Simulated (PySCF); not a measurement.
Run report: C₃H₅F₃O, geometry relaxation

System: C₃H₅F₃O (2,2,2-trifluoroethyl methyl ether).
Method: PBE0-D3(BJ)/def2-SVP geometry optimisation, gas phase (PySCF 2.14.0).

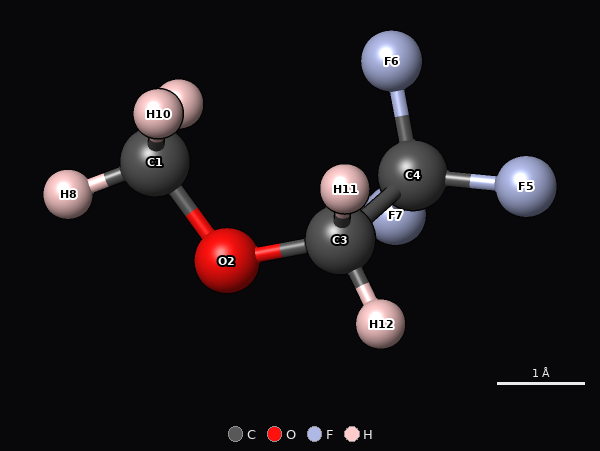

Figure 1. The starting structure (ball-and-stick view, seen at a tilt; atoms are numbered from 1 in the order of the input).

## Key numbers

| quantity | value |
| --- | --- |
| outcome | converged |
| total energy | −491.209111 hartree |
| dipole moment | 1.88 D |
| point group | C1 |
| hardware | 1 CPU thread, shared host |
| wall time | 26 s |
| peak memory | 0.53 GiB |

## Input
```
{"job": {"xc": "PBE0", "basis": "def2-SVP", "d3": "d3bj", "grid": 1, "kind": "geom"}, "charge": 0, "multiplicity": 1}
C      1.657471    -0.250535    -0.115878
O      0.634689     0.118724    -1.022045
C     -0.488246     0.695378    -0.439804
C     -1.348757    -0.295236     0.359797
F     -2.577176     0.205697     0.566113
F     -0.845196    -0.562462     1.576147
F     -1.499674    -1.466039    -0.260991
H      2.509521    -0.527925    -0.731918
H      1.368262    -1.103837     0.503696
H      1.927817     0.590766     0.531155
H     -0.229616     1.521714     0.240728
H     -1.106699     1.072385    -1.259054
```

The first line tells a small driver script what to run in PySCF; the rest is the geometry in Å.

Launch command:
```bash
OMP_NUM_THREADS=1 python <driver script> task.json out
```

## The program's output
```
step   0  E = -491.20766170  max force = 0.014357
step   1  E = -491.20897396  max force = 0.004845
step   2  E = -491.20907378  max force = 0.001524
step   3  E = -491.20910201  max force = 0.000331
step   4  E = -491.20911120  max force = 0.000249
optimisation converged
```

## Trajectory as extended XYZ (Å, eV, eV/Å), 5 frames, from step=0 to step=4
```
12
Properties=species:S:1:pos:R:3:forces:R:3 step=0 energy=-13366.44130
C     1.6575   -0.2505   -0.1159   -0.5718   0.1761  -0.5743
O     0.6347    0.1187   -1.0220   -0.0495  -0.0039   0.4124
C    -0.4883    0.6954   -0.4398    0.1650  -0.7383   0.0286
C    -1.3488   -0.2952    0.3598   -0.4123  -0.1615   0.1714
F    -2.5772    0.2057    0.5661    0.2439   0.1520  -0.1446
F    -0.8452   -0.5625    1.5761    0.1925   0.1113  -0.1747
F    -1.4997   -1.4660   -0.2610    0.1910   0.2590  -0.1088
H     2.5095   -0.5279   -0.7319    0.3654  -0.0988  -0.1040
H     1.3683   -1.1038    0.5037   -0.0407  -0.2332   0.2131
H     1.9278    0.5908    0.5312    0.1420   0.2314   0.2377
H    -0.2296    1.5217    0.2407   -0.0411   0.1936   0.1116
H    -1.1067    1.0724   -1.2591   -0.1845   0.1124  -0.0685
12
Properties=species:S:1:pos:R:3:forces:R:3 step=1 energy=-13366.47701
C     1.6727   -0.2931   -0.0850    0.0703  -0.0260   0.0466
O     0.6484    0.0395   -0.9823   -0.0448  -0.0390   0.0369
C    -0.4515    0.6654   -0.4302   -0.1599   0.0977   0.0351
C    -1.4084   -0.2562    0.3196    0.2491   0.2298  -0.1981
F    -2.5404    0.4070    0.5782    0.0204  -0.0991   0.0479
F    -0.9017   -0.6657    1.4895   -0.0608  -0.0641   0.0076
F    -1.7031   -1.3334   -0.3994   -0.0674  -0.0698   0.0822
H     2.5429   -0.5953   -0.6847   -0.0230   0.0041   0.0147
H     1.3995   -1.1281    0.5846   -0.0005   0.0299  -0.0222
H     1.9615    0.5736    0.5425   -0.0220  -0.0269  -0.0309
H    -0.1754    1.4821    0.2686   -0.0187  -0.0286  -0.0354
H    -1.0401    1.1023   -1.2528    0.0573  -0.0080   0.0156
12
Properties=species:S:1:pos:R:3:forces:R:3 step=2 energy=-13366.47972
C     1.6632   -0.2939   -0.0830    0.0297  -0.0163   0.0238
O     0.6441    0.0451   -0.9849    0.0307  -0.0083  -0.0268
C    -0.4550    0.6762   -0.4376   -0.0633  -0.0236   0.0423
C    -1.3926   -0.2548    0.3163   -0.0648   0.0088   0.0095
F    -2.5307    0.3865    0.5969   -0.0294   0.0509  -0.0036
F    -0.8762   -0.6687    1.4804    0.0784   0.0032   0.0518
F    -1.6920   -1.3395   -0.3903    0.0129  -0.0158  -0.0656
H     2.5337   -0.6029   -0.6772   -0.0065   0.0031  -0.0072
H     1.3797   -1.1250    0.5855    0.0065   0.0083  -0.0074
H     1.9526    0.5712    0.5440    0.0004  -0.0003  -0.0051
H    -0.1803    1.4932    0.2591   -0.0078   0.0040  -0.0045
H    -1.0421    1.1106   -1.2607    0.0132  -0.0141  -0.0073
12
Properties=species:S:1:pos:R:3:forces:R:3 step=3 energy=-13366.48049
C     1.6664   -0.2935   -0.0839    0.0020   0.0033   0.0058
O     0.6424    0.0422   -0.9824    0.0105  -0.0088  -0.0066
C    -0.4581    0.6736   -0.4358   -0.0076  -0.0019   0.0141
C    -1.3960   -0.2546    0.3185   -0.0170   0.0080  -0.0072
F    -2.5329    0.3898    0.5995    0.0049  -0.0036   0.0063
F    -0.8741   -0.6676    1.4817    0.0129  -0.0038   0.0109
F    -1.6950   -1.3383   -0.3910   -0.0068   0.0021  -0.0019
H     2.5341   -0.6013   -0.6826   -0.0006   0.0014  -0.0059
H     1.3882   -1.1240    0.5869   -0.0005   0.0000  -0.0001
H     1.9571    0.5733    0.5400    0.0011   0.0036  -0.0011
H    -0.1845    1.4926    0.2589   -0.0023   0.0061  -0.0032
H    -1.0432    1.1058   -1.2611    0.0032  -0.0063  -0.0111
12
Properties=species:S:1:pos:R:3:forces:R:3 step=4 energy=-13366.48074
C     1.6683   -0.2911   -0.0858   -0.0036   0.0056  -0.0057
O     0.6404    0.0384   -0.9825   -0.0065  -0.0066   0.0092
C    -0.4603    0.6706   -0.4358    0.0116   0.0078  -0.0049
C    -1.3974   -0.2554    0.3216    0.0003  -0.0039  -0.0001
F    -2.5316    0.3911    0.6089    0.0128  -0.0070   0.0046
F    -0.8696   -0.6704    1.4821   -0.0036  -0.0035  -0.0076
F    -1.7023   -1.3377   -0.3880   -0.0053   0.0061   0.0114
H     2.5342   -0.5983   -0.6874    0.0029   0.0001  -0.0001
H     1.3947   -1.1202    0.5885   -0.0003  -0.0006   0.0023
H     1.9590    0.5787    0.5337    0.0001   0.0032  -0.0011
H    -0.1859    1.4918    0.2560   -0.0046   0.0031  -0.0024
H    -1.0451    1.1004   -1.2626   -0.0039  -0.0043  -0.0056
```

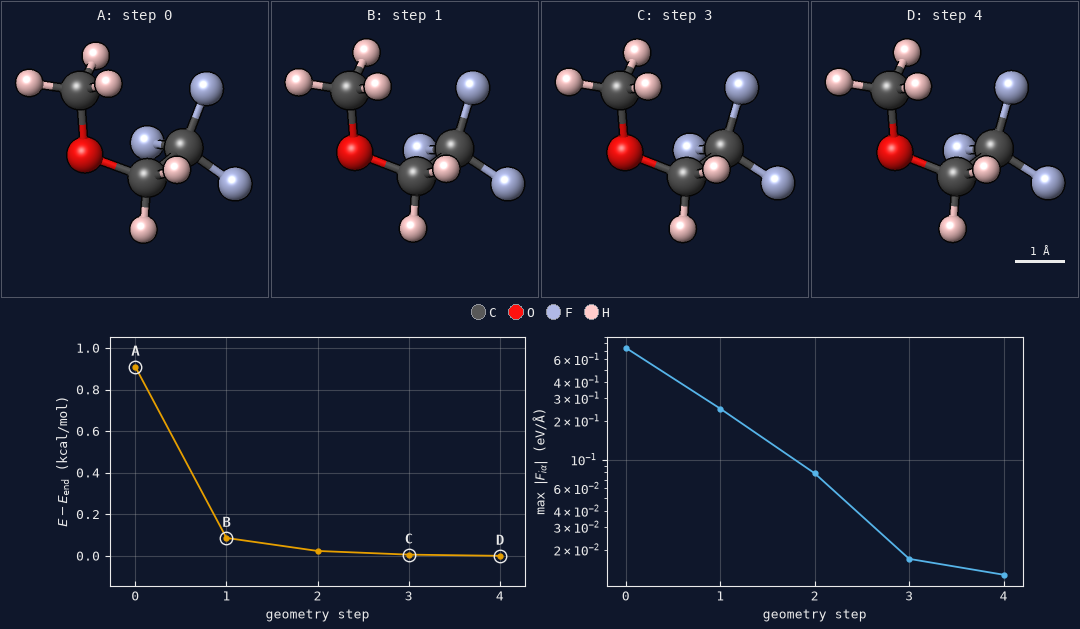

Figure 2. Frames of the relaxation (ball-and-stick view, seen at a tilt) above the curves, on which the letters mark them (steps are counted from 0).

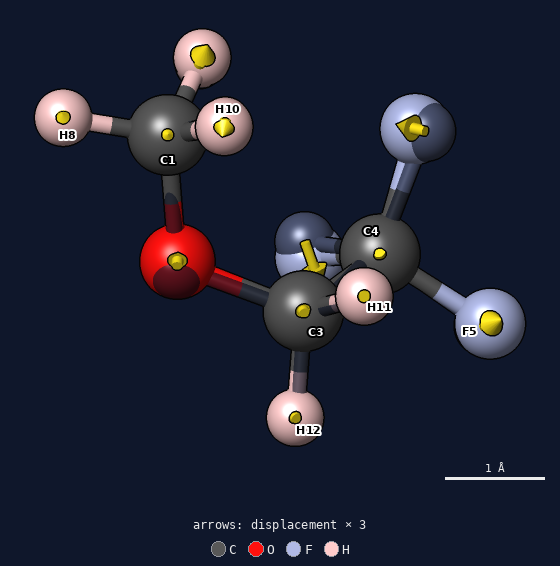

Figure 3. Start (faint) and end (solid) with the displacements as yellow arrows, magnified 3 times (ball-and-stick view, seen at a tilt). The two geometries are laid on each other by the best rigid fit. After 4 geometry steps the energy has fallen by 0.91 kcal/mol. The largest force component goes from 0.74 to 0.013 eV/Å. The largest move after the best rigid fit is that of F7, 0.18 Å. By element the largest moves are F 0.18 Å, H 0.12 Å, O 0.08 Å, C 0.05 Å. Among the contacts that change: C3–C4 1.537 → 1.520 Å, C1–O2 1.415 → 1.403 Å, C1–H10 1.095 → 1.107 Å, C1–H8 1.087 → 1.098 Å. (Atoms are counted from 1 in the order of the input.)

Hardware: one thread of Arm Neoverse V1. The machine was shared with other jobs.
